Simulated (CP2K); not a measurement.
Consider oxalic acid at its PBE geometry (Å).

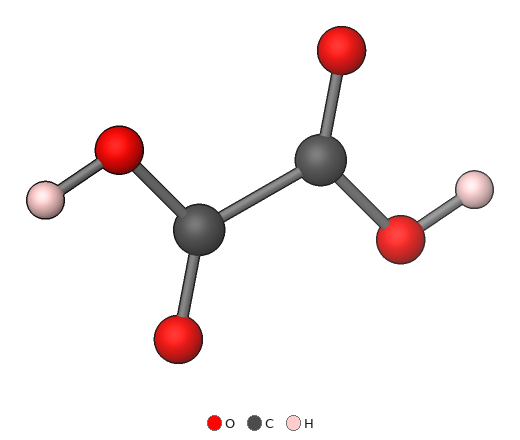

The molecule (oxygen red, carbon dark grey, hydrogen pink).

```xyz
8

O    -0.9987    0.9050   -1.1730
C    -0.7358    0.2545   -0.0056
O    -1.5363    0.0936    0.8957
C     0.7356   -0.2545    0.0059
O     0.9990   -0.9051    1.1730
O     1.5358   -0.0934   -0.8956
H    -1.9358    1.1869   -1.1087
H     1.9361   -1.1870    1.1082
```

Method: CP2K XAS_TDP, all-electron GAPW, PBEh(45%), aug-cc-pVDZ, TDA, no relativity.

**Question.** Where do the O K-edge lines lie, and how strong are they?

Leading lines: O1 529.75 eV and O3 526.74 eV. The leading line of an atom is its first one with 35 % of the strongest within 2.5 eV of its lowest line over the strength cut. 

The first six lines of each atom with a strength over 0.0015:

```
                           atom  energy (eV)  states  strength, one atom
O1 (bonded to C and H), 2 alike       529.75       1              0.0139
                                      531.69       1              0.0214
                                      533.99       1              0.0045
                                      534.13       1              0.0198
                                      534.41       1              0.0071
                                      534.86       1              0.0017
      O3 (bonded to C), 2 alike       526.74       1              0.0386
                                      531.83       1              0.0027
                                      532.99       1              0.0048
                                      533.86       1              0.0032
                                      534.58       1              0.0034
                                      534.80       1              0.0033
```

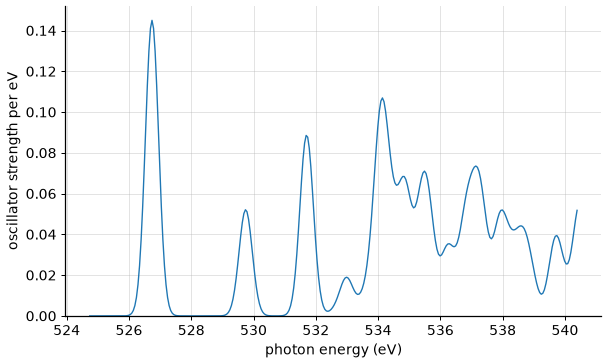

All atoms added, broadened by 0.5 eV.

Lines are vertical, at one geometry, with no vibrational structure. Without a correction of the core level, line positions, and the gaps between valence and Rydberg lines, follow the share of exact exchange. At this level such K lines come out 3 to 6 eV under measured ones. These values hold no scalar relativity, about 0.4 eV for O 1s. Rydberg lines, and the discretised continuum above threshold, depend on the basis and the box.

The run (CP2K, core-level spectrum, PBEh(45%), all-electron, C2H2O4, 8 atoms, basis aug-cc-pVDZ) took 38 s on 4 threads of Arm Neoverse V1, shared host.

[Banner, clock and machine lines of the logs are left out without a mark of their own.]

[Logs are printed without paths, hosts, clocks, repeated set-up lines and the standing remarks that a program may print on its own settings, such as how far it seeks lower states.]

[Hosts, paths, dates, database ids (printed as entryN), source tags and the programs' standing remarks are cut or masked in the printed files.]
